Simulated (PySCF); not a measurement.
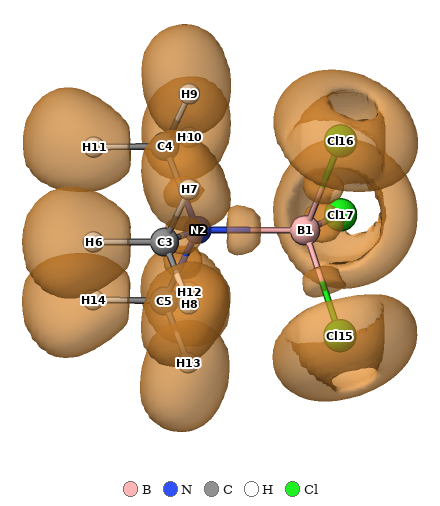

C3H9BCl3N (B(NMe3)Cl3). Isosurface of the ELF at 0.85 (orange), seen from one side. Core shells and regions of very low density are left out.

Geometry: PBE0-D3(BJ)/def2-SVP.

These are results of PBE0/pcSseg-1, SCF density, gas phase, non-relativistic in PySCF, not measurements.

```json
{"atom": "B", "x (Å)": "0.0000", "y (Å)": "0.0153", "z (Å)": "-1.5911"}
{"atom": "N", "x (Å)": "-0.0014", "y (Å)": "-0.0007", "z (Å)": "0.0700"}
{"atom": "C", "x (Å)": "0.6529", "y (Å)": "1.2232", "z (Å)": "0.5912"}
{"atom": "C", "x (Å)": "-1.3939", "y (Å)": "-0.0527", "z (Å)": "0.5763"}
{"atom": "C", "x (Å)": "0.7341", "y (Å)": "-1.1873", "z (Å)": "0.5691"}
{"atom": "H", "x (Å)": "0.6476", "y (Å)": "1.1964", "z (Å)": "1.6901"}
{"atom": "H", "x (Å)": "0.1056", "y (Å)": "2.0994", "z (Å)": "0.2265"}
{"atom": "H", "x (Å)": "1.6811", "y (Å)": "1.2618", "z (Å)": "0.2147"}
{"atom": "H", "x (Å)": "-1.9355", "y (Å)": "0.8269", "z (Å)": "0.2116"}
{"atom": "H", "x (Å)": "-1.8769", "y (Å)": "-0.9564", "z (Å)": "0.1890"}
{"atom": "H", "x (Å)": "-1.3787", "y (Å)": "-0.0659", "z (Å)": "1.6752"}
{"atom": "H", "x (Å)": "0.2506", "y (Å)": "-2.0911", "z (Å)": "0.1822"}
{"atom": "H", "x (Å)": "1.7642", "y (Å)": "-1.1460", "z (Å)": "0.1986"}
{"atom": "H", "x (Å)": "0.7209", "y (Å)": "-1.1851", "z (Å)": "1.6680"}
{"atom": "Cl", "x (Å)": "1.7526", "y (Å)": "0.0765", "z (Å)": "-2.1351"}
{"atom": "Cl", "x (Å)": "-0.9253", "y (Å)": "1.5110", "z (Å)": "-2.1224"}
{"atom": "Cl", "x (Å)": "-0.8265", "y (Å)": "-1.5258", "z (Å)": "-2.1535"}
```

> Where are the electrons localised?

At this value the surface marks out three regions between bonded B–Cl atoms (shared pairs), one region between bonded B–N atoms (shared pairs), three regions between bonded C–N atoms (shared pairs), nine regions around hydrogen nuclei and three rings or bowls of non-bonding electrons around Cl. Along the contacts the grid gives the following. C–N (1.48 Å): the ELF peaks at about 0.95 between the atoms (a shared electron pair). B–N (1.66 Å): the ELF peaks at about 0.95 between the atoms; a shared but strongly polarised pair.

The PBE0/pcSseg-1 NMR shielding run behind this (17 atoms in its input) needed 47 s of wall time on one thread of Arm Neoverse V1, with a peak memory of 1.1 GiB. The host was shared with other jobs, which can slow a run.
